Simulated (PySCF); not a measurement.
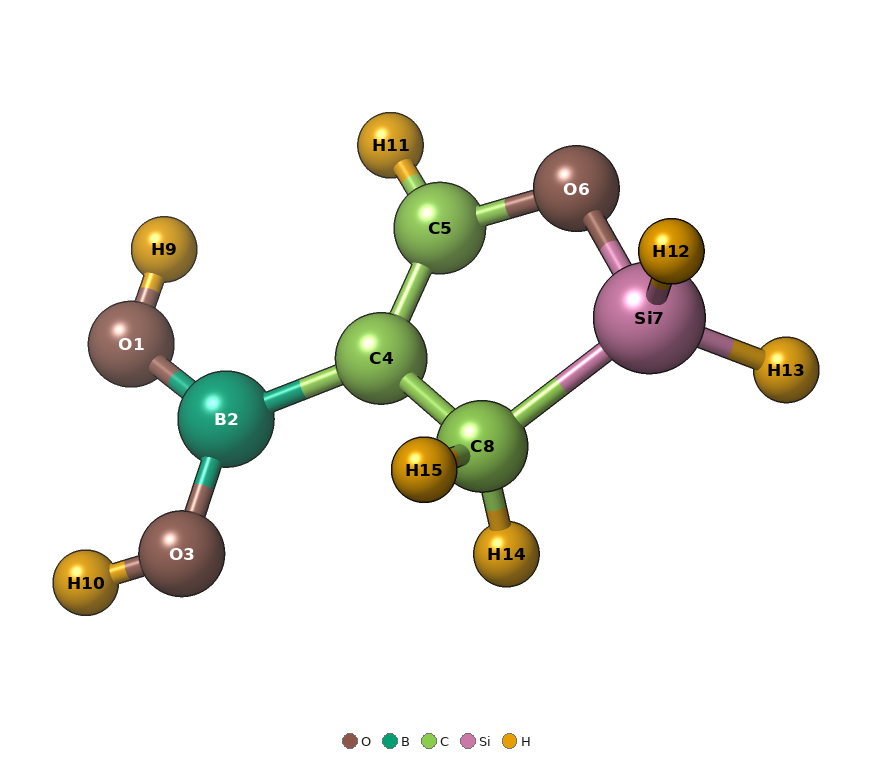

The geometry was computed by an optimisation with GFN2-xTB. No frequency run is at hand to confirm it as a minimum. Method: B3LYP/pcJ-1 indirect spin-spin coupling, non-relativistic, gas phase (PySCF 2.14.0). Isotopes: 11B, 13C, 1H, 17O, 29Si.

Give the spin–spin coupling constants of these pairs, with the number of bonds between them: B2/O3, B2/C4, B2/C5, Si7/H14, Si7/H15, B2/H11, Si7/H11.

```
    pair  bonds apart  J (Hz)
  B2, O3            1   −12.2
  B2, C4            1    93.1
  B2, C5            2     9.4
Si7, H14            2     2.6
Si7, H15            2     2.7
 B2, H11            3     2.2
Si7, H11            3   −11.4
```

The geometry is semi-empirical. Around B, Si such bond lengths and angles can be off by a tenth of an ångström or more and by several degrees, and values that hang on the shape move with them.

The B3LYP/pcJ-1 indirect spin-spin coupling run behind this (15 atoms in its input) took 1.8 min on one thread of Arm Neoverse V1, with a peak memory of 1.2 GiB. The host was shared with other jobs.
